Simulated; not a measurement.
# CHF₂LiO₂: what the fields show

Input

```
crystal:
  periodic: [false, false, false]
  atoms:
    - symbol: C
      position_ang: [-1.665216, -0.146510, 0.287198]
    - symbol: F
      position_ang: [0.438886, 1.299086, 1.223948]
    - symbol: F
      position_ang: [2.231748, 0.590830, 0.094680]
    - symbol: Li
      position_ang: [0.966786, -0.368943, 0.879907]
    - symbol: O
      position_ang: [-0.875595, -1.020943, 0.376080]
    - symbol: O
      position_ang: [-2.488579, 0.661709, 0.178245]
    - symbol: H
      position_ang: [1.450321, 1.239322, 0.590381]
basis:
  gaussian: {orbitals: def2-TZVPD}
hamiltonian: {xc: pbe0}
output: {forces: true, orbitals: {seedname: orbitals}}
```

Run with:

```sh
dft run input.yaml --threads 1 --pin off --max-ram 2610MiB --events-out events.jsonl --progress --plain --runs-dir runs
```

Geometry: B3LYP/6-31G*.

These are results of an electronic-structure code, isolated molecule in a Gaussian basis; Kohn-Sham density functional theory, functional PBE0, not measurements.

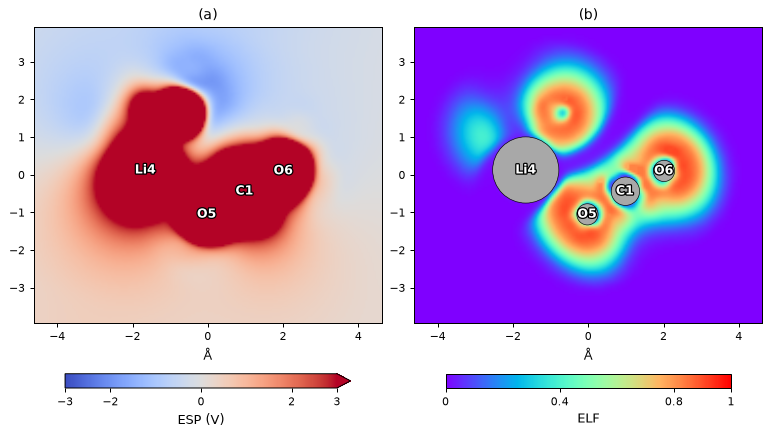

Figure 1. (a) molecular electrostatic potential; (b) ELF on the plane of atoms C1, O5 and Li4. Grey discs cover the atomic cores in the ELF map.

### What do the fields say about this system?

- The plane passes through C, Li and O nuclei.
- C–O (1.16 Å): the ELF peaks at about 0.85 between the atoms: a multiple bond.
- Li–O (2.02 Å): the ELF peaks at about 0.90 in the valence shell of O, 0.6 Å from its nucleus, and falls to about 0 next to Li: a closed-shell, largely ionic contact.
- The ELF also peaks beside O6, away from the bonds: lone-pair regions.
- In this plane, outside the dense part of the molecule, the potential is most negative (−1.9 V) near F2, which lies off the plane.

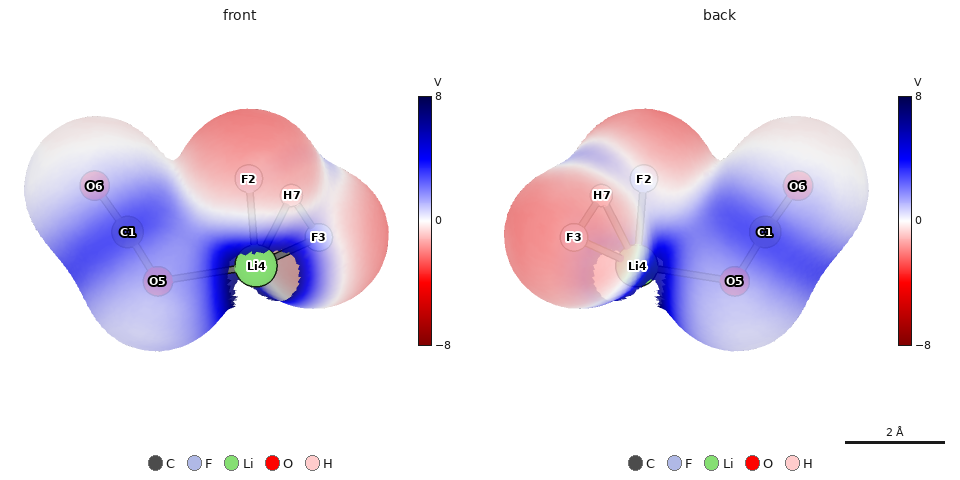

Figure 2. The electrostatic potential painted on the density surface at 0.004 e/bohr³, seen from the front and from behind; red is negative and blue positive.

### Which sites attract a positive test charge, and which a negative one?

A positive charge is drawn to the negative regions and a negative charge to the positive ones. The most negative region (about −1.9 V, or −44 kcal/mol for a unit charge) lies over F2 and F3, the most positive (about +6.4 V, or +148 kcal/mol for a unit charge) over Li4.

### How polar is the molecule by this calculation?

Its dipole moment is 4.27 D.

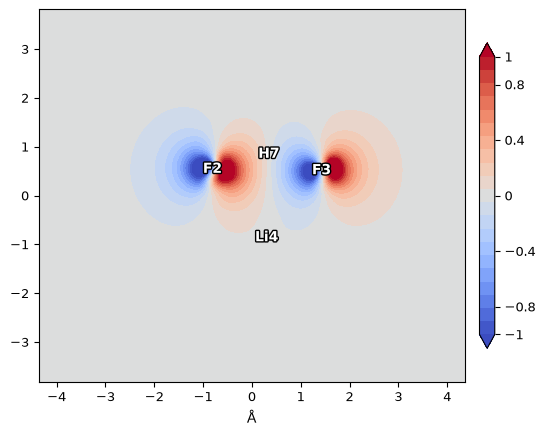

Figure 3. One frontier orbital on the plane of atoms F3, Li4 and H7 (values in Å⁻³ᐟ²; the overall sign is arbitrary).

### Which orbital is it: HOMO or LUMO?

The HOMO, at −9.87 eV. It lies mainly on F2 (about 50 %) and F3 (about 40 %); largely a combination of lone pairs on F2 and F3.

Cost: the run behind this (7 atoms in its input) took 11 s on one thread of AMD EPYC (Zen 3). The host was shared, so the time is rough. The program was a development build.
